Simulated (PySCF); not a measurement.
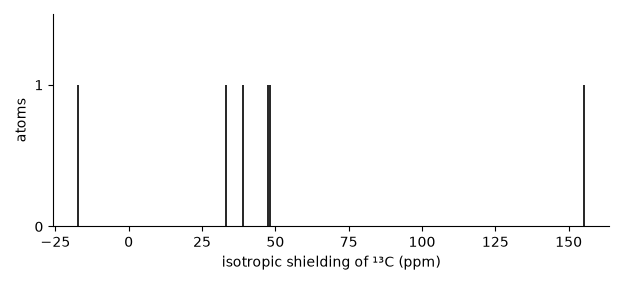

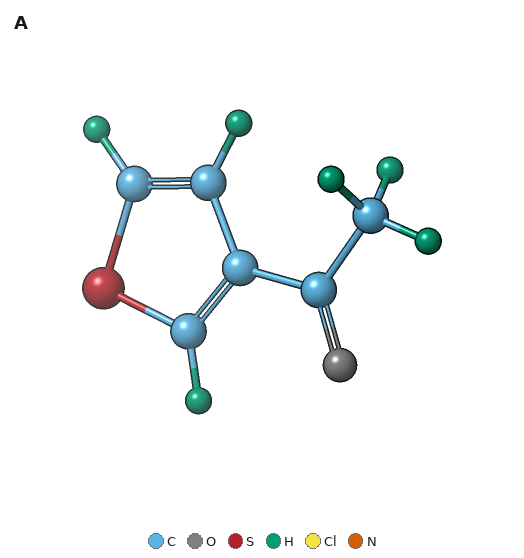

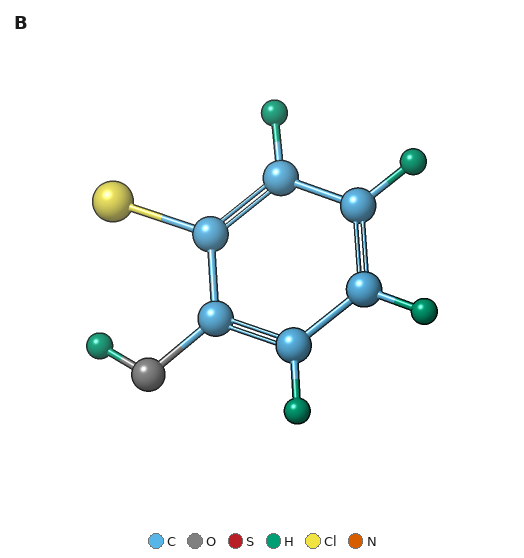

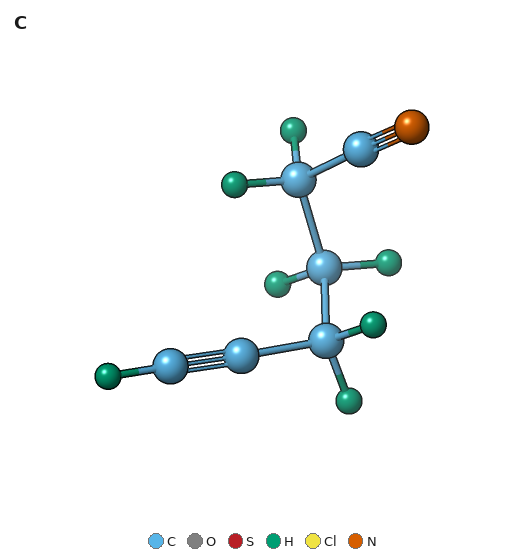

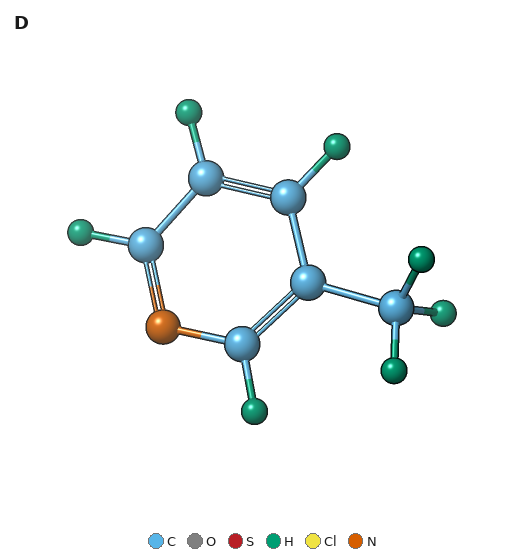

The sticks are computed shieldings of one of the molecules, for one fixed geometry (PBE0-D3(BJ)/def2-TZVP) with near-equal lines merged to their mean. Low shielding means a high chemical shift. Method: GIAO ωB97X-D/pcSseg-2 NMR shielding, non-relativistic, gas phase (PySCF 2.14.0).

**Which molecule gives this pattern?**

A, `CC(=O)c1ccsc1`. Its 6 C atoms give lines at −17.1, 33.1, 39.0, 47.5, 48.2, 155.1 ppm.

Cost: 4 timed runs behind this (wB97X-D/pcSseg-2 NMR shielding; inputs of 13 to 14 atoms) took 50 to 83 s of wall time each, on one thread of various AMD EPYC and Intel Xeon processors. The hosts were shared with other jobs, which can slow a run.
